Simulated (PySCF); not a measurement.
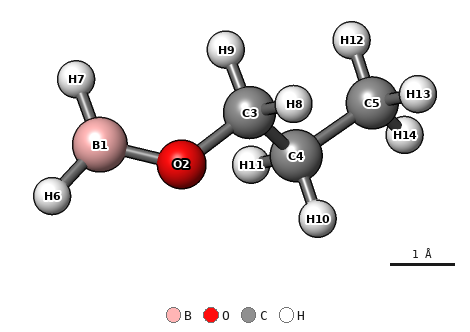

The input geometry (ball-and-stick view, seen at a tilt; atoms are numbered from 1 in the order of the input). Bond lengths as drawn: B–H 1.17 to 1.18 Å, B–O 1.32 Å, C–C 1.52 to 1.53 Å, C–H 1.09 to 1.10 Å and C–O 1.41 Å.

# Run report: C3H9BO, spin–spin coupling calculation

The run: spin–spin coupling calculation of C3H9BO. Method and program: OPBE/MINI indirect spin-spin coupling, non-relativistic, gas phase (PySCF 2.14.0).

The geometry comes from this level: GFN2-xTB. It belongs to a series of runs on one base structure; here: OPBE/MINI; aux def2-universal-jkfit. Figures and captions count atoms from 1; the log counts them from 0 in places.

Log:
```
final grid: 104392 points
cycle   1  E = -217.8919715954  dE =  4.962e-01  |g| = 4.203e-01  |ddm| = 5.205e+00
cycle   2  E = -217.6433182896  dE =  2.487e-01  |g| = 1.040e+00  |ddm| = 1.870e+00
cycle   3  E = -217.9481225205  dE = -3.048e-01  |g| = 8.077e-02  |ddm| = 1.290e+00
cycle   4  E = -217.9502020910  dE = -2.080e-03  |g| = 2.438e-02  |ddm| = 1.701e-01
cycle   5  E = -217.9503845278  dE = -1.824e-04  |g| = 3.806e-03  |ddm| = 3.704e-02
cycle   6  E = -217.9503896392  dE = -5.111e-06  |g| = 5.494e-04  |ddm| = 6.014e-03
cycle   7  E = -217.9503897331  dE = -9.396e-08  |g| = 1.388e-04  |ddm| = 9.296e-04
cycle   8  E = -217.9503897390  dE = -5.909e-09  |g| = 2.117e-05  |ddm| = 2.352e-04
cycle   9  E = -217.9503897392  dE = -1.837e-10  |g| = 1.833e-06  |ddm| = 4.530e-05
converged SCF energy = -217.9503897392

Indirect spin-spin couplings (Hz)
  i      j    bonds     total        FC       PSO       DSO        SD
  0 B    1 O    1      3.092    -2.338     6.225    -0.122    -0.673
  0 B    2 C    2     -1.392    -1.093    -0.187    -0.129     0.017
  0 B    3 C    3      0.903     1.001    -0.024    -0.086     0.012
  0 B    5 H    1     87.571    86.986    -0.733     0.993     0.324
  0 B    6 H    1     81.350    80.836    -0.866     1.022     0.358
  0 B    7 H    3      1.973     2.762    -0.098    -0.691    -0.000
  0 B    8 H    3      0.010     0.298    -0.265    -0.008    -0.015
  0 B    9 H    4     -0.599    -0.143    -0.036    -0.419    -0.001
  0 B   10 H    4     -0.167    -0.057    -0.087    -0.060     0.038
  0 B   11 H    5     -0.224    -0.008    -0.006    -0.203    -0.006
  0 B   12 H    5     -0.300     0.006     0.018    -0.329     0.004
  0 B   13 H    5     -0.170     0.111     0.031    -0.313     0.000
  1 O    2 C    1     16.356    15.655     0.852    -0.151         -
  1 O    3 C    2     -2.031    -2.160     0.141    -0.013         -
  1 O    4 C    3     -1.573    -1.700     0.093     0.034         -
  1 O    5 H    2    -11.424   -12.957     1.462     0.072         -
  1 O    6 H    2      3.947     1.628     2.192     0.126         -
  1 O    7 H    2     -3.215    -2.874    -0.369     0.029         -
  1 O    8 H    2     -0.279    -0.732     0.375     0.079         -
  1 O    9 H    3     -0.151     0.026    -0.126    -0.051         -
  1 O   10 H    3     -0.387    -0.299    -0.056    -0.032         -
  1 O   11 H    4      0.405     0.203     0.083     0.120         -
  1 O   12 H    4      0.300     0.163     0.027     0.110         -
  1 O   13 H    4     -0.312    -0.465     0.006     0.148         -
  2 C    3 C    1     19.442    20.236    -1.028     0.234         -
  2 C    4 C    2      0.113     0.199    -0.102     0.016         -
  2 C    5 H    3      6.509     7.051    -0.068    -0.474         -
  2 C    6 H    3      3.984     4.094    -0.105    -0.004         -
  2 C    7 H    1     74.906    73.955    -0.235     1.186         -
  2 C    8 H    1     73.176    72.311    -0.333     1.199         -
  2 C    9 H    2     -4.103    -4.008    -0.070    -0.025         -
  2 C   10 H    2     -3.895    -3.795    -0.081    -0.020         -
  2 C   11 H    3      1.042     0.944     0.022     0.075         -
  2 C   12 H    3      1.082     0.986     0.021     0.075         -
  2 C   13 H    3      6.122     6.396     0.098    -0.372         -
  3 C    4 C    1     18.799    19.364    -0.745     0.179         -
  3 C    5 H    4     -0.730    -0.527     0.020    -0.223         -
  3 C    6 H    4     -0.492    -0.366    -0.003    -0.123         -
  3 C    7 H    2     -2.951    -2.808    -0.073    -0.070         -
  3 C    8 H    2     -2.563    -2.407    -0.093    -0.063         -
  3 C    9 H    1     70.347    69.227     0.067     1.053         -
  3 C   10 H    1     70.391    69.268     0.064     1.059         -
  3 C   11 H    2     -3.530    -3.366    -0.017    -0.147         -
  3 C   12 H    2     -3.518    -3.357    -0.013    -0.147         -
  3 C   13 H    2     -2.859    -2.709     0.005    -0.155         -
  4 C    7 H    3      0.523     0.527    -0.019     0.015         -
  4 C    8 H    3      0.423     0.429    -0.025     0.018         -
  4 C    9 H    2     -3.540    -3.346    -0.013    -0.181         -
  4 C   10 H    2     -3.483    -3.292    -0.013    -0.178         -
  4 C   11 H    1     68.197    67.313     0.075     0.809         -
  4 C   12 H    1     68.194    67.310     0.076     0.809         -
  4 C   13 H    1     69.536    68.659     0.102     0.775         -
  5 H    6 H    2      3.321     4.736     0.116    -1.530         -
  5 H    7 H    4     -2.305    -0.945     0.147    -1.507         -
  5 H    8 H    4     -1.501    -0.244     0.124    -1.381         -
  5 H    9 H    5     -0.574     0.058     0.050    -0.683         -
  5 H   10 H    5     -0.335     0.115     0.038    -0.487         -
  5 H   11 H    6     -0.605    -0.009     0.124    -0.720         -
  5 H   12 H    6     -0.666    -0.010     0.139    -0.795         -
  5 H   13 H    6     -0.579     0.032     0.141    -0.752         -
  6 H    7 H    4     -1.881    -0.805     0.148    -1.224         -
  6 H    8 H    4      1.431     0.359    -0.399     1.470         -
  6 H    9 H    5     -0.904     0.015     0.183    -1.102         -
  6 H   12 H    6     -0.530     0.002     0.138    -0.670         -
  6 H   13 H    6     -0.565    -0.024     0.146    -0.687         -
  7 H    8 H    2     -8.042    -6.962     0.395    -1.475         -
  7 H    9 H    3      1.687     1.842     0.050    -0.205         -
  7 H   10 H    3      4.851     6.875     0.571    -2.595         -
  7 H   11 H    4     -0.449    -0.090     0.093    -0.452         -
  7 H   12 H    4      0.855    -0.129    -0.304     1.289         -
  7 H   13 H    4     -1.410    -0.332     0.327    -1.405         -
  8 H    9 H    3      5.083     7.109     0.551    -2.578         -
  8 H   10 H    3      1.714     1.854     0.008    -0.148         -
  8 H   11 H    4      0.868    -0.107    -0.320     1.294         -
  8 H   12 H    4     -0.444    -0.087     0.079    -0.436         -
  8 H   13 H    4     -1.388    -0.314     0.313    -1.387         -
  9 H   10 H    2     -9.259    -8.192     0.552    -1.619         -
  9 H   11 H    3      5.547     7.632     0.577    -2.662         -
  9 H   12 H    3      1.243     1.602     0.061    -0.421         -
  9 H   13 H    3      1.196     1.544     0.055    -0.404         -
 10 H   11 H    3      1.288     1.640     0.051    -0.403         -
 10 H   12 H    3      5.556     7.637     0.575    -2.656         -
 10 H   13 H    3      1.118     1.470     0.053    -0.405         -
 11 H   12 H    2     -9.479    -7.983     0.655    -2.151         -
 11 H   13 H    2     -9.744    -8.172     0.677    -2.249         -
 12 H   13 H    2     -9.759    -8.187     0.678    -2.249         -
```

This output came from the following input.

Input file:
```
{"job": {"kind": "j", "xc": "OPBE", "basis": "MINI", "scf": {"aux": "def2-universal-jkfit"}}, "charge": 0, "multiplicity": 1}
B     -2.599120    -0.442256     0.746505
O     -1.565238     0.336873     1.004858
C     -0.427228     0.464781     0.184072
C      0.807088    -0.085706     0.899335
C      2.065519     0.091894     0.060284
H     -3.451299    -0.435884     1.550887
H     -2.668523    -1.098153    -0.235154
H     -0.290796     1.533425    -0.022491
H     -0.576114    -0.062163    -0.767836
H      0.917556     0.432787     1.853462
H      0.644518    -1.144841     1.111110
H      1.972565    -0.433453    -0.887822
H      2.241163     1.144961    -0.148408
H      2.929232    -0.302739     0.589207
```

The first line tells a small driver script what to run in PySCF; the rest is the geometry in Å.

Run as:
```bash
OMP_NUM_THREADS=1 python <driver script> task.json out
```

Summary:

```csv
quantity,value
outcome,converged
total energy,−217.950390 hartree
HOMO,−8.44 eV
LUMO,−2.85 eV
dipole moment,2.61 D
hardware,"1 CPU thread, shared host"
wall time,3.1 s
peak memory,0.48 GiB
```

Settings chosen away from the usual ones: OPBE/MINI; aux def2-universal-jkfit.

Hardware: one thread of Arm Neoverse V2. The machine was shared with other jobs.
